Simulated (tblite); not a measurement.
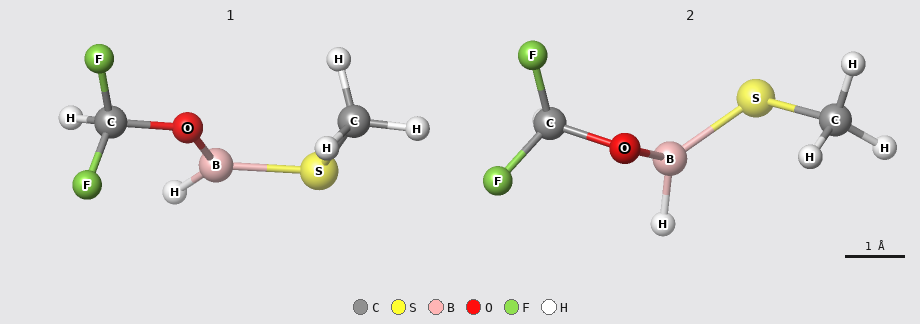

Two geometries of C₂H₅BF₂OS, drawn at one scale. One is the start of a relaxation, the other its converged end. Style: ball-and-stick. Shown from a free direction.

Level of theory: tblite, GFN2-xTB geometry optimisation, gas phase. 

Which geometry has the lower energy?

Structure 1 is the relaxed one. Over 70 geometry steps the energy falls by 183.1 kJ/mol. The S atom moves most after the best rigid fit: 1.30 Å. Largest moves by element: S 1.30 Å, H 1.08 Å, F 0.91 Å, O 0.78 Å, B 0.46 Å, C 0.41 Å. Among the contacts that change: B–O 1.484 → 1.367 Å, B–S 1.847 → 1.761 Å, C–O 1.402 → 1.341 Å, C–F 1.411 → 1.354 Å. Among the angles between lasting bonds that change: B–O–C 104.8° → 124.0°, O–B–H 112.2° → 122.5°, S–B–O 124.1° → 117.4°. Among other motions, groups turn about B–O by about 80°, B–S by about 80°, C–S by about 60°.

The GFN2-xTB geometry optimisation behind this (12 atoms in its input) took 0.57 s of wall time on one thread of Arm Neoverse N1, with a peak memory of 0.18 GiB. The host was shared with other jobs, which can slow a run.
